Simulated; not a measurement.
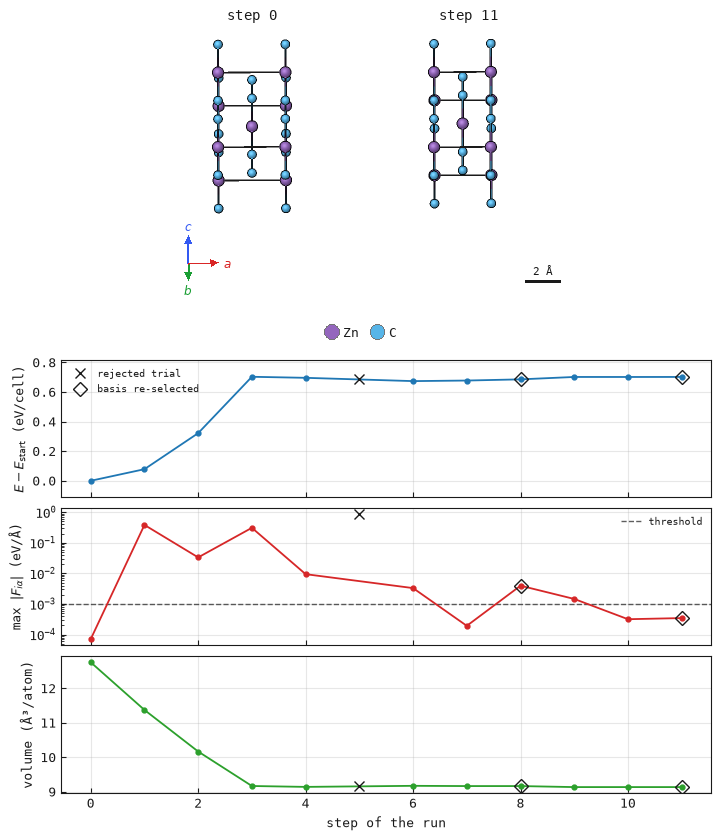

First and last geometry of a relaxation of crystalline ZnC₂ (a generated structure, set up in I4/mmm), with the history of the run. A ball-and-stick model of the conventional cell (2 times the calculation's cell), seen from a free direction. Lengths and directions refer to the drawn axes.

Case: relaxed at 30 GPa.

All numbers below come from DFT LDA, scalar-relativistic, plane waves, PAW. Set-up: plane-wave cutoff 420 eV; k-point mesh 8 × 8 × 8; occupations fixed; target pressure 30 GPa; no spin polarisation; cell and atoms relaxed; force threshold 0.001 eV/Å; at most 60 steps.

Did the run converge, and what did it change?

Answer. It converged. The largest moves relative to the cell, 0.004 Å, are those of C atoms. Zn stays in place. The drawn cell changes as follows: a = b 3.916 → 3.304 Å (−15.6 %), c 4.991 → 5.022 Å (+0.6 %); the volume changes by −28.4 %. Among the contacts that change: C–Zn 1.877 → 1.893 Å. The space group stays I4/mmm (No. 139). The energy rises by 0.702 eV per cell of the calculation in 8 accepted moves (11 points after the start). With the target pressure of 30 GPa, the enthalpy E + pV changes by −1.332 eV per cell of the calculation. Pressure: 0.00 GPa at the start and 29.99 GPa at the end. The line search rejected the trial step at point 5 of the run. The SCF was repeated twice at an unchanged geometry on a basis and grid sized afresh for the cell, which shifted the energy by 8.0 meV per cell of the calculation at most. The run took about 25 core-seconds on a shared host.
